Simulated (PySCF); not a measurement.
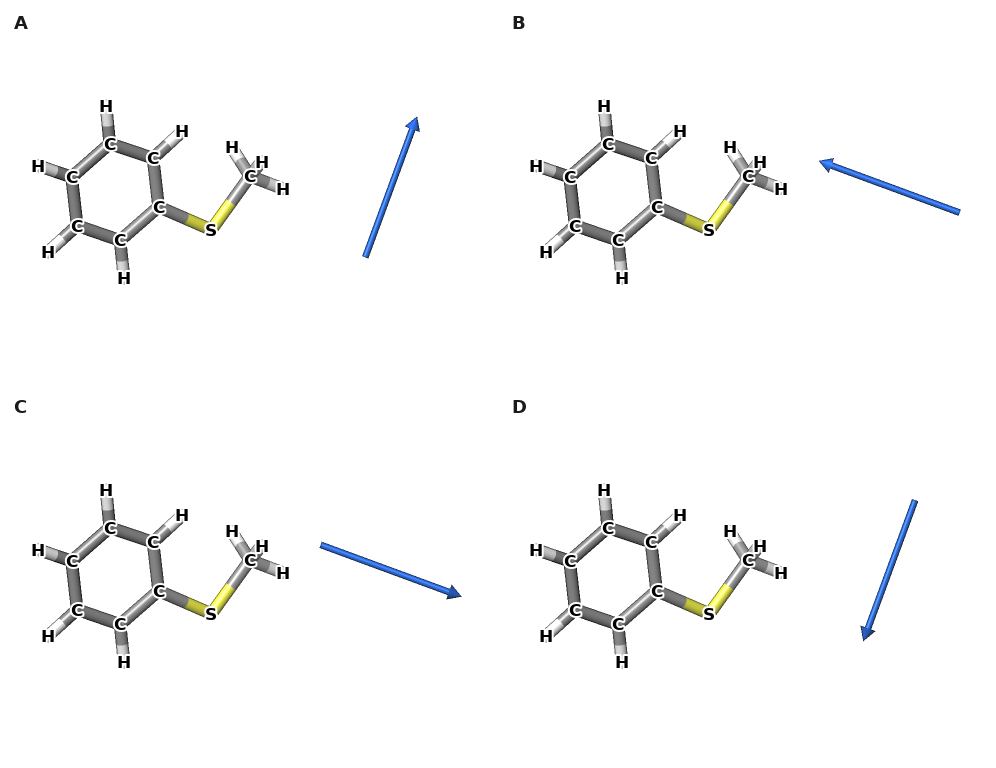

The same molecule four times, each with an arrow. The geometry was computed by an optimisation with PBE0-D3(BJ)/def2-TZVP. No frequency run is at hand to confirm it as a minimum. Properties computed with WP04/pcSseg-2 in chloroform (IEF-PCM) (PySCF 2.14.0).

### Which arrow points along the dipole moment, from the negative to the positive end?

A. The dipole moment is 1.66 D.

Timing: the WP04/pcSseg-2 NMR shielding run behind this (16 atoms in its input) took 2.9 min of wall time on 2 threads of Intel Xeon at 2.5 GHz, with a peak memory of 2.8 GiB. The host was shared with other jobs.
